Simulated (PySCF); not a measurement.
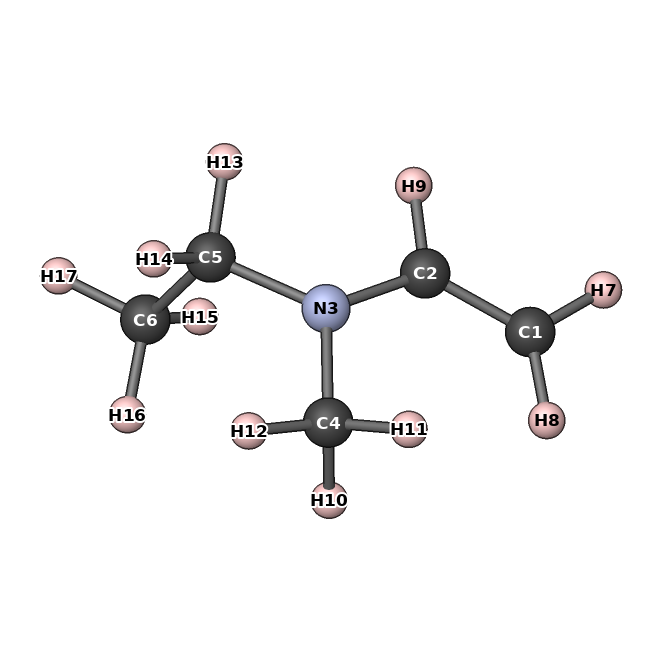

The questions are on Mulliken charges. Computed geometry: PBE0-D3(BJ)/def2-SVP optimisation. No frequency run is at hand to confirm it as a minimum. Method: PBE0/pcSseg-1 in tetrahydrofuran (IEF-PCM) (PySCF 2.14.0).

> Which atom carries the highest charge (most positive or least negative)?

H11, H12, H13, H14 (0.13 e).

> And the lowest?

N3 (−0.63 e).

Give the Mulliken charges atom by atom.

```
atom  value (e)
  C1      −0.34
  C2       0.07
  N3      −0.63
  C4      −0.09
  C5      −0.06
  C6      −0.30
  H7       0.12
  H8       0.12
  H9       0.12
 H10       0.11
 H11       0.13
 H12       0.13
 H13       0.13
 H14       0.13
 H15       0.12
 H16       0.12
 H17       0.12
```

Mulliken values depend strongly on the basis set and can even reverse the polarity of a bond.

Timing: the PBE0/pcSseg-1 NMR shielding run behind this (17 atoms in its input) took 14 s on one thread of Arm Neoverse V2, with a peak memory of 0.87 GiB. The host was shared with other jobs.
